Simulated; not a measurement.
# Calculations on Si5P3

**1. Relaxation**

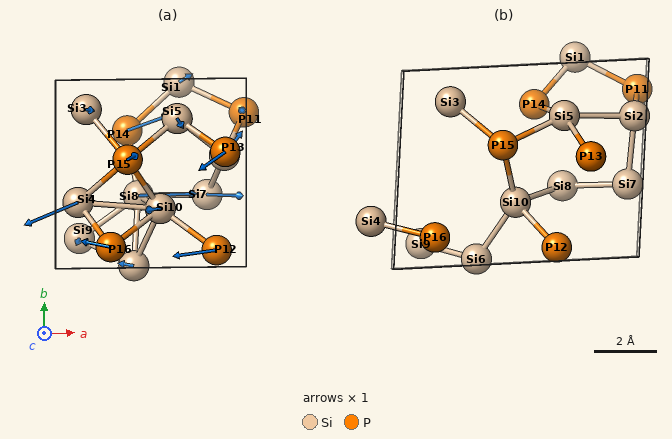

The structure of an amorphous cell of composition Si5P3 (coarse preliminary run) before (left) and after (right) a relaxation, at one scale. The blue arrows give the displacements (the part carried along by the change of the cell is left out), at their true length.

A ball-and-stick model of the cell of the calculation, seen along the c axis.

Case: the quenched liquid.

These are results of an electronic-structure code, DFT PBE, scalar-relativistic, plane waves, PAW, not measurements.

Input file:
```yaml
crystal:
  lattice:
    - [6.215738, 0.034042, -0.011149]
    - [0.034042, 6.143113, 0.028826]
    - [-0.011149, 0.028826, 6.064034]
  atoms:
    - { symbol: Si, position: [0.6478434315, 0.9822918342, 0.1739702401] }
    - { symbol: Si, position: [0.8854550644, 0.5913426315, 0.5279255518] }
    - { symbol: Si, position: [0.1613085509, 0.8424069237, 0.7500602353] }
    - { symbol: Si, position: [0.1178943443, 0.3502198545, 0.720066815] }
    - { symbol: Si, position: [0.6379994463, 0.7892281084, 0.7304819744] }
    - { symbol: Si, position: [0.4106898992, 0.0113486475, 0.4829839945] }
    - { symbol: Si, position: [0.7946829846, 0.3846363902, 0.223201311] }
    - { symbol: Si, position: [0.4339404061, 0.3828388282, 0.351042314] }
    - { symbol: Si, position: [0.1252209899, 0.1590985422, 0.2786396929] }
    - { symbol: Si, position: [0.5496843152, 0.3127947025, 0.7155865302] }
    - { symbol: P, position: [0.9876245316, 0.8186958411, 0.258280996] }
    - { symbol: P, position: [0.8450477009, 0.0892640385, 0.8152654128] }
    - { symbol: P, position: [0.8902038465, 0.6098580041, 0.938662476] }
    - { symbol: P, position: [0.3761361587, 0.7290881827, 0.2605140173] }
    - { symbol: P, position: [0.3779560804, 0.5742647222, 0.9074661491] }
    - { symbol: P, position: [0.2898736513, 0.1117775602, 0.952838212] }
  symmetry: { detect: false }
basis:
  ecutwfc: 420
kpoints:
  mp_grid: { grid: [2, 2, 2], shift: [0.5, 0.5, 0.5] }
hamiltonian:
  xc: pbe
scf:
  occupations: { method: gaussian, width: 0.1 }
  lower_state_search: "off"
output:
  forces: true
  stress: true
  eigenvalues: true
relax:
  adjacent_minimum: "off"
  f_tol: 0.04
  max_steps: 70
  cell: { stress_tol: 0.3 }
```

Launched with:
```bash
dft run input.yaml --threads 2 --pin off --max-ram 5120MiB --backend cpu --events-out ev --progress --plain --runs-dir out
```

Q: Summarise the run.

A: After 50 accepted moves (59 points after the start) the energy has fallen by 4.338 eV per cell of the calculation. The largest force component left free by the constraints goes from 1.7 to 0.028 eV/Å. Pressure: 14.10 GPa at the start and 0.06 GPa at the end. The line search rejected the trial steps at points 21, 28, 34, 36, 44, 54, 57 of the run, counted from 0. The SCF was repeated twice at an unchanged geometry on a basis and grid sized afresh for the cell, which shifted the energy by 0.112 eV per cell of the calculation at most. The largest moves relative to the cell, 1.98 Å, are those of Si4 and Si8. Si8 goes along [3 0 −1]. Largest moves by element: Si 1.98 Å, P 1.57 Å. Cell: a 6.216 → 8.002 Å (+28.7 %), b 6.143 → 6.466 Å (+5.2 %), c 6.064 → 6.332 Å (+4.4 %), α 89.5° → 89.8°, β 90.2° → 89.0°, γ 89.4° → 84.2°. Volume +40.7 %. Near-neighbour distances that change, for instance: Si4–Si8 2.990 → 7.047 Å, Si8–Si9 2.414 → 4.997 Å, Si4–P15 2.422 → 4.969 Å, P11–P14 2.471 → 4.713 Å. New near contacts form: Si4–Si7 (3.62 → 2.33 Å), Si5–P14 (3.30 → 2.45 Å), Si8–P13 (4.04 → 2.39 Å). Near contacts open: P14–P15 (2.35 → 3.73 Å), Si10–P16 (2.50 → 3.40 Å), Si3–P12 (2.50 → 4.44 Å), Si3–P13 (2.49 → 4.38 Å). Bond angles that change, for instance: Si10–Si6–P14 165.3° → 104.3°, P12–Si4–P16 76.0° → 128.6°, Si6–Si9–Si7 154.8° → 104.1°. Cost: 2.6 min on 2 threads of Intel(R) Xeon(R) 6975P-C (Granite Rapids), with other jobs on the host, peak memory 0.57 GiB.

Limits of the set-up: the periodic images lie only 6.1 Å apart, so the values are limited by the cell's size.

**2. Dynamics**

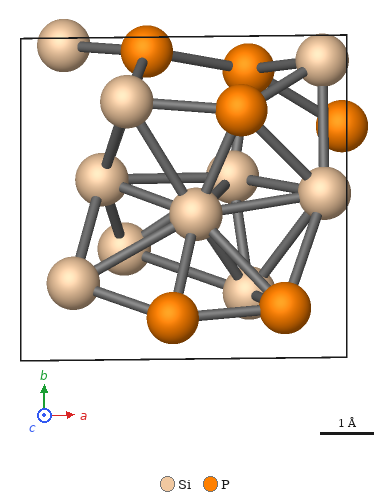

Starting frame of a dynamics run of an amorphous cell of composition Si5P3 (16 atoms in the cell). The picture is a ball-and-stick view of the simulation cell, seen along the c axis. Bonds to atoms that aren't drawn are left out.

All numbers below come from DFT PBE, scalar-relativistic, plane waves, PAW.

Input
```yaml
crystal:
  lattice:
    - [6.215738, 0.034042, -0.011149]
    - [0.034042, 6.143113, 0.028826]
    - [-0.011149, 0.028826, 6.064034]
  atoms:
    - { symbol: Si, position: [0.9241276244, 0.9225458192, 0.6403663542] }
    - { symbol: Si, position: [0.2485465353, 0.5595536656, 0.5117632192] }
    - { symbol: Si, position: [0.3249956628, 0.8004795313, 0.8525971899] }
    - { symbol: Si, position: [0.5369266848, 0.4487100068, 0.7223574194] }
    - { symbol: Si, position: [0.9309914847, 0.509751375, 0.6711064524] }
    - { symbol: Si, position: [0.1609611718, 0.2388304449, 0.7816964938] }
    - { symbol: Si, position: [0.6490133582, 0.5633458835, 0.3606739478] }
    - { symbol: Si, position: [0.3170320551, 0.3435816226, 0.197835069] }
    - { symbol: Si, position: [0.131644373, 0.9769743041, 0.2271088319] }
    - { symbol: Si, position: [0.7008790501, 0.202771008, 0.4769236379] }
    - { symbol: P, position: [0.6978275929, 0.8964351671, 0.2377490221] }
    - { symbol: P, position: [0.8100873312, 0.1549268119, 0.8859835139] }
    - { symbol: P, position: [0.9848565499, 0.7172140931, 0.0341723405] }
    - { symbol: P, position: [0.3862722605, 0.9556276545, 0.5204079933] }
    - { symbol: P, position: [0.6763751068, 0.7701846051, 0.8423584103] }
    - { symbol: P, position: [0.4659938279, 0.1275497661, 0.9337163311] }
  symmetry: { detect: false }
basis:
  ecutwfc: 320
kpoints:
  mp_grid: { grid: [1, 1, 1], shift: [0.25, 0.25, 0.25] }
hamiltonian:
  xc: pbe
scf:
  occupations: { method: fermi_dirac, width: 0.1723 }
  lower_state_search: "off"
  convergence: { dr2_threshold: 1.0e-06 }
output:
  forces: true
  stress: true
md:
  timestep: 3.0
  n_steps: 24
  ensemble: nvt_langevin
  friction: 0.03
  temperature: 2000.0
  initial_velocities: maxwell_boltzmann
  seed: 53341
```

Command:
```bash
dft run input.yaml --threads 2 --pin off --max-ram 5120MiB --backend cpu --events-out ev --progress --plain --runs-dir out
```

Question: Predict how the run goes.

Answer: Over the second half the temperature averages 2091 K (spread ±146 K). The potential energy in the second half lies on average 205 meV per atom below the first frame. The mean pressure there is 15.3 GPa. Root-mean-square distances from the starting positions over the second half, with the common drift of all atoms taken out: P 0.56 Å, Si 0.49 Å. The run lasts only 72 fs, too short to tell vibration from diffusion. Bond changes: 2 P–Si bonds form between 30 fs and 69 fs; one P–Si bond breaks at about 51 fs; one P–P bond forms at about 54 fs; one Si–Si bond breaks at about 57 fs.

Along the run (each row but the first and the last is the mean over the interval that it begins):

```
time (fs)  potential energy (meV/atom)  T (K)  p (GPa)
      0.0                          0.0   1875     19.7
      9.0                        -68.7   1991     17.8
     18.0                       -120.6   2519     16.5
     27.0                       -183.6   2265     14.7
     36.0                       -207.6   2004     14.4
     45.0                       -206.7   2164     14.9
     54.0                       -224.3   2233     15.3
     63.0                       -192.7   2044     16.3
     72.0                       -175.0   1847     16.5
```

The paths of the atoms:

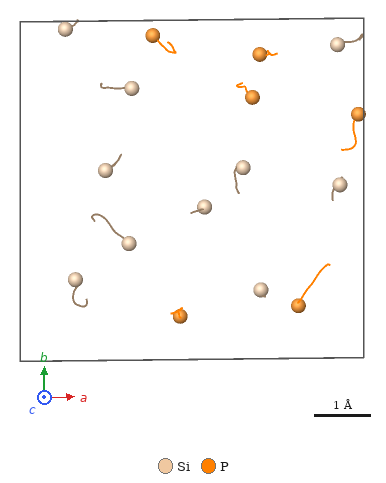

Limits of the set-up: the cutoff lies below the recommended one; the periodic images lie only 6.1 Å apart, so the values are limited by the cell's size.

Cost: 15 s on 2 threads of Intel(R) Xeon(R) 6975P-C (Granite Rapids), with other jobs on the host, peak memory 0.4 GiB.

**3. Dynamics**

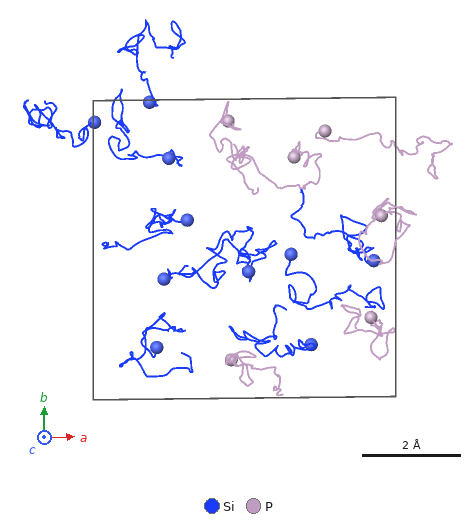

Molecular dynamics of an amorphous cell of composition Si5P3 (16 atoms in the cell), 750 fs long. Lines trace each atom's path, in the colour of its element; spheres stand at the starting positions. Seen along the c axis in the simulation cell.

All numbers below come from an electronic-structure code, DFT PBE, scalar-relativistic, plane waves, PAW. Run with plane-wave cutoff 420 eV; k-point mesh 1 × 1 × 1; Fermi-Dirac smearing 0.172 eV; set temperature 2000 K; time step 3 fs.

Input file:
```yaml
crystal:
  lattice:
    - [6.215738, 0.034042, -0.011149]
    - [0.034042, 6.143113, 0.028826]
    - [-0.011149, 0.028826, 6.064034]
  atoms:
    - { symbol: Si, position: [0.0048645623, 0.9275996048, 0.4990907558] }
    - { symbol: Si, position: [0.3110249434, 0.5973083826, 0.523021103] }
    - { symbol: Si, position: [0.2501397876, 0.8044256734, 0.860210744] }
    - { symbol: Si, position: [0.513907126, 0.4225289458, 0.8061807168] }
    - { symbol: Si, position: [0.9272745649, 0.4549732624, 0.6484938249] }
    - { symbol: Si, position: [0.2102808633, 0.17281068, 0.7627963442] }
    - { symbol: Si, position: [0.6540521153, 0.4792202084, 0.2631970338] }
    - { symbol: Si, position: [0.2341670635, 0.4009118141, 0.1827875705] }
    - { symbol: Si, position: [0.1863523021, 0.9926814487, 0.2014010872] }
    - { symbol: Si, position: [0.7205592796, 0.1765459394, 0.4922699167] }
    - { symbol: P, position: [0.7659409316, 0.8900085929, 0.2056442476] }
    - { symbol: P, position: [0.9178731073, 0.2652683223, 0.9821455516] }
    - { symbol: P, position: [0.9523793308, 0.604745697, 0.9940751306] }
    - { symbol: P, position: [0.4462672995, 0.927030746, 0.4762900184] }
    - { symbol: P, position: [0.6641766661, 0.8041719187, 0.8238216503] }
    - { symbol: P, position: [0.456605965, 0.128587976, 0.0053194979] }
  symmetry: { detect: false }
basis:
  ecutwfc: 420
kpoints:
  mp_grid: { grid: [1, 1, 1], shift: [0.25, 0.25, 0.25] }
hamiltonian:
  xc: pbe
scf:
  occupations: { method: fermi_dirac, width: 0.1723 }
  lower_state_search: "off"
  convergence: { dr2_threshold: 1.0e-06 }
output:
  forces: true
  stress: true
md:
  timestep: 3.0
  n_steps: 250
  ensemble: nvt_langevin
  friction: 0.03
  temperature: 2000.0
  initial_velocities: maxwell_boltzmann
  seed: 53342
```

Launched with:
```bash
dft run input.yaml --threads 2 --pin off --max-ram 5120MiB --backend cpu --events-out ev --progress --plain --runs-dir out
```

What do the traces tell about the motion?

In the second half of the run the atoms are, in the root-mean-square, this far from where they began (common drift taken out): Si 1.43 Å, P 1.26 Å. That is a large part of the typical shortest distance between atoms in the first frame, about 2.2 Å and still growing: the atoms leave their places as in a liquid. Bond changes: 23 P–Si bonds break between 33 fs and 663 fs; 21 Si–Si bonds form between 87 fs and 726 fs; 5 P–P bonds form between 90 fs and 666 fs; 7 P–Si contacts open and close in turn; 20 Si–Si bonds break between 114 fs and 684 fs. Over the second half the temperature averages 2050 K (spread ±361 K). The potential energy in the second half lies on average 23.2 meV per atom below the first frame. The mean pressure there is 18.9 GPa.

Limits of the set-up: the periodic images lie only 6.1 Å apart, so the values are limited by the cell's size.

Cost: 2.7 min on 2 threads of Intel(R) Xeon(R) 6975P-C (Granite Rapids), on a shared host, peak memory 0.45 GiB.
